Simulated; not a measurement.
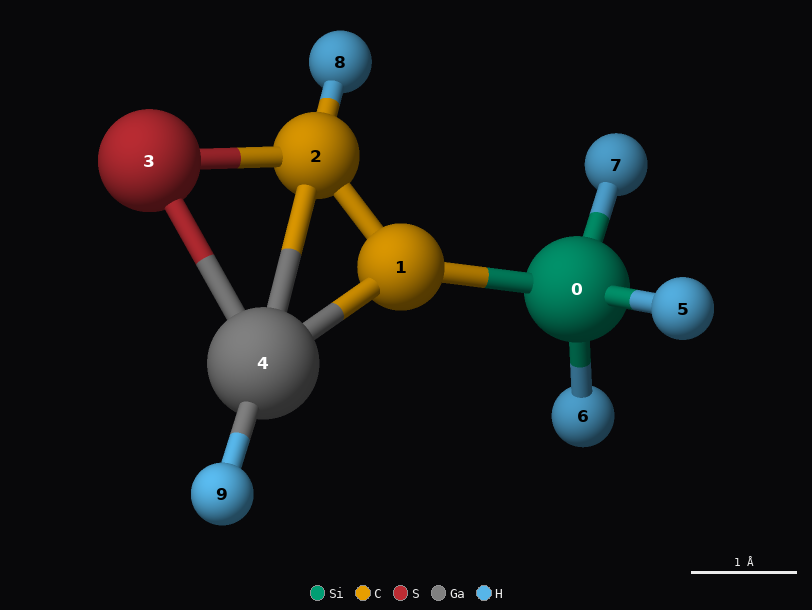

Starting geometry of the run. Atoms are numbered from 0, in the order of the input.

Input file:

```yaml
crystal:
  periodic: [false, false, false]
  atoms:
    - {symbol: Si, position_ang: [-1.401576, -0.753606, -0.570674]}
    - {symbol: C, position_ang: [0.123922, 0.070908, 0.043272]}
    - {symbol: C, position_ang: [0.700587, -0.095447, 1.250939]}
    - {symbol: S, position_ang: [2.185074, 0.831685, 1.594090]}
    - {symbol: Ga, position_ang: [1.497686, 1.352677, -0.507833]}
    - {symbol: H, position_ang: [-2.444818, 0.251844, -0.914938]}
    - {symbol: H, position_ang: [-1.119418, -1.534415, -1.806973]}
    - {symbol: H, position_ang: [-1.945604, -1.674813, 0.466186]}
    - {symbol: H, position_ang: [0.335389, -0.752677, 2.041854]}
    - {symbol: H, position_ang: [2.068766, 2.303834, -1.595923]}
basis:
  gaussian: {orbitals: def2-SVP}
hamiltonian: {xc: {name: BLYP}}
md: {timestep: 0.5 fs, n_steps: 30, ensemble: nvt_langevin, temperature: 1500, initial_velocities: maxwell_boltzmann, friction: 0.01, seed: 625}
```

Command:

```sh
dft run in.yaml --threads 4 --pin off --events-out ev --progress --plain --max-ram 10444MiB
```

Result (its end):

```
mean field -73231.00675376 eV, -2691.1898604415 hartree, gradient 2.1e-5 eV, S^2 0.000000; 1 other end points of the search recorded, 0 dependent functions left out
the calculation of the forces begins
reference -73231.00713185 eV, -2691.1898743361 hartree; 39, 39 occupied and 82, 82 virtual orbitals, 1362 factors
md step    30: t =    15.00 fs  T =   737.4 K  F+E_penalty+E_count = -73231.00675376 eV  E_kin = 0.953133 eV  (32 SCF iters)
Total energy: -73231.00713185 eV, -2691.1898743361 hartree
Atom 0 at    -1.356520    -0.801142    -0.637676 Å, force    -2.536543     0.963000    -0.161790 eV/Å
Atom 1 at    -0.022563     0.156711    -0.009543 Å, force     3.317813     0.712425     4.178676 eV/Å
Atom 2 at     0.658466    -0.155958     1.225013 Å, force    -0.015305    -1.384568    -0.246932 eV/Å
Atom 3 at     2.279601     0.771066     1.624686 Å, force    -1.418415    -0.389840    -0.444832 eV/Å
Atom 4 at     1.453839     1.380067    -0.470148 Å, force    -0.108568    -0.407785     0.644527 eV/Å
Atom 5 at    -2.644379     0.039036    -0.811430 Å, force     0.455906    -0.251475    -0.174147 eV/Å
Atom 6 at    -0.834708    -1.064507    -1.957212 Å, force    -0.100508    -1.103858    -1.133729 eV/Å
Atom 7 at    -1.788608    -1.702622     0.438068 Å, force     0.060408    -1.046532     0.014276 eV/Å
Atom 8 at     0.498264    -1.131062     1.990465 Å, force    -0.032977     2.364273    -1.886816 eV/Å
Atom 9 at     2.278661     2.091236    -1.514784 Å, force     0.378189     0.544362    -0.789234 eV/Å
Dipole moment:    -0.015948     0.008702    -0.284174 e Å
```

The calculation finished and met its thresholds.

Timing: the run behind this (10 atoms in its input) needed 29 s of wall time on 4 threads of Intel Xeon Platinum 8488C. The host was shared with other jobs. The program was a development build.
